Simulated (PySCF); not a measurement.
**What a change does: single-point calculation on AcSF**

System: AcSF (Ac(S)(F)).
Method of run A: RKS PBE, Ac Stuttgart RSC 1997 with ECP60, S def2-SVP, F def2-SVP; non-relativistic Hamiltonian with a scalar-relativistic core potential; density fitting (PySCF 2.14.0).

Text and figures count atoms from 1; the logs count them from 0 in places.

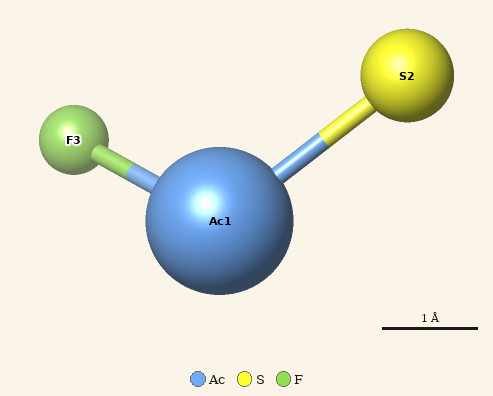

Fig. 1: The structure (ball-and-stick view, seen at a tilt; atoms are numbered from 1 in the order of the input). Sticks mark near contacts. Bond lengths as drawn: Ac–F 2.17 Å and Ac–S 2.51 Å.

Input, run A:
```python
mol = gto.M(atom='''
Ac    -0.15630     0.00000    -0.41485
S      1.94463     0.00000     0.95175
F     -1.91100     0.00000     0.85485''',
    basis={'Ac': 'Stuttgart RSC 1997', 'S': 'def2-SVP', 'F': 'def2-SVP'},
    ecp={'Ac': 'Stuttgart RSC 1997'},
    charge=0, spin=0)
mf = dft.RKS(mol, xc='PBE')
mf.grids.atom_grid = (75, 302)  # f atoms: at least (60, 302), unpruned
mf = mf.density_fit()  # Ac AutoAux, S def2-universal-JKFIT, F def2-universal-JKFIT
mf.conv_tol = 1e-08; mf.max_cycle = 55
mf.kernel(dm0)
```

The script is an equivalent of the set-up of the self-consistent field. The run itself was carried out by a driver, which started from the orbitals of the step before it where there was one and computed the further properties.

Launched with:
```bash
OMP_NUM_THREADS=2 python <driver script>
```

Hardware: 2 threads of Intel Xeon (Sapphire Rapids), 16 GiB of memory available, shared host.

Output (run A):
```
init E= -873.326774615953
  HOMO = -0.165668435803277  LUMO = -0.115620443193777  gap/eV = 1.36188
cycle= 1 E= -873.323373968744  delta_E= 0.0034  |g|= 0.15  |ddm|= 0.588
  HOMO = -0.196767475594888  LUMO = -0.102866912482716  gap/eV = 2.55516
cycle= 2 E= -873.277463748156  delta_E= 0.0459  |g|= 0.418  |ddm|= 0.839
  HOMO = -0.17075303592387  LUMO = -0.111896631762554  gap/eV = 1.60156
cycle= 3 E= -873.329925894885  delta_E= -0.0525  |g|= 0.0284  |ddm|= 0.598
  HOMO = -0.173531720417017  LUMO = -0.11208687417337  gap/eV = 1.67200
cycle= 4 E= -873.329936825429  delta_E= -1.09e-05  |g|= 0.0221  |ddm|= 0.0522
  HOMO = -0.171931422671851  LUMO = -0.112797319106856  gap/eV = 1.60912
cycle= 5 E= -873.330117950424  delta_E= -0.000181  |g|= 0.00401  |ddm|= 0.0461
  HOMO = -0.172104343486203  LUMO = -0.112755859494376  gap/eV = 1.61495
cycle= 6 E= -873.330122085114  delta_E= -4.13e-06  |g|= 0.00141  |ddm|= 0.00612
  HOMO = -0.172087921250733  LUMO = -0.112678978990835  gap/eV = 1.61660
cycle= 7 E= -873.330122777673  delta_E= -6.93e-07  |g|= 0.00034  |ddm|= 0.00298
  HOMO = -0.172122405614507  LUMO = -0.11268479367724  gap/eV = 1.61738
cycle= 8 E= -873.33012281365  delta_E= -3.6e-08  |g|= 4.95e-05  |ddm|= 0.00116
  HOMO = -0.172122387126136  LUMO = -0.11268334866507  gap/eV = 1.61742
cycle= 9 E= -873.330122814242  delta_E= -5.92e-10  |g|= 4.18e-06  |ddm|= 7.54e-05
  HOMO = -0.172123087802713  LUMO = -0.11268374623861  gap/eV = 1.61743
Extra cycle  E= -873.330122814237  delta_E= 4.55e-12  |g|= 7.35e-06  |ddm|= 2.16e-05
converged SCF energy = -873.330122814237
```

The input of run B differs as follows (lines with − go, lines with + come):
```diff
-mf = dft.RKS(mol, xc='PBE')
+mf = dft.RKS(mol, xc='PBE0')
-mf.conv_tol = 1e-08; mf.max_cycle = 55
+mf.conv_tol = 1e-09; mf.max_cycle = 55
```

Predict how the results change.

The total energies belong to different methods, so their difference says nothing on which is more stable or more accurate. The largest force goes from 0.357 to 0.024 eV/Å. The HOMO goes from −4.68 to −5.65 eV. The LUMO goes from −3.07 to −2.47 eV. The dipole moment goes from 8.19 to 9.10 D. The functional changes from PBE to PBE0. Exact exchange removes part of the self-interaction error of semilocal functionals, which pushes filled and empty levels apart. The SCF takes 4 iterations against 9. On the same kind of shared host run B took about 1.8 times as long.

Output (run B):
```
init E= -873.331722576249
  HOMO = -0.207777456400924  LUMO = -0.0908161408375112  gap/eV = 3.18268
cycle= 1 E= -873.331722613118  delta_E= -3.69e-08  |g|= 0.000184  |ddm|= 0.052
  HOMO = -0.207716785859501  LUMO = -0.0908323586431637  gap/eV = 3.18059
cycle= 2 E= -873.331722573816  delta_E= 3.93e-08  |g|= 0.000375  |ddm|= 0.000859
  HOMO = -0.207758131425228  LUMO = -0.0908207599153108  gap/eV = 3.18203
cycle= 3 E= -873.331722624447  delta_E= -5.06e-08  |g|= 1.17e-05  |ddm|= 0.000627
  HOMO = -0.207757605232336  LUMO = -0.0908213211887325  gap/eV = 3.18200
cycle= 4 E= -873.331722624494  delta_E= -4.62e-11  |g|= 4.04e-06  |ddm|= 7.54e-05
  HOMO = -0.207757572013452  LUMO = -0.0908210053628444  gap/eV = 3.18201
Extra cycle  E= -873.331722624489  delta_E= 4.55e-12  |g|= 5.23e-06  |ddm|= 2.01e-05
converged SCF energy = -873.331722624489
```

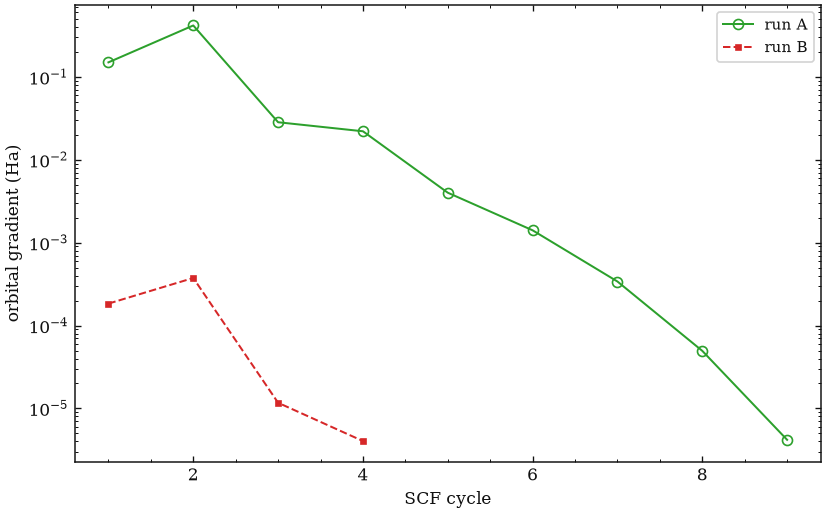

Fig. 2: Convergence of the two runs: orbital gradient against the SCF cycle. Run A takes 9 cycles in all, and run B takes 4.

The two runs side by side:

```csv
quantity,run A,run B
outcome,converged,converged
total energy (hartree),−873.330123,−873.331723
HOMO (eV),−4.68,−5.65
LUMO (eV),−3.07,−2.47
dipole moment (D),8.19,9.10
largest force (eV/Å),0.357,0.024
SCF iterations,9,4
basis functions,119,119
wall time (shared host),8.4 s,15 s
```
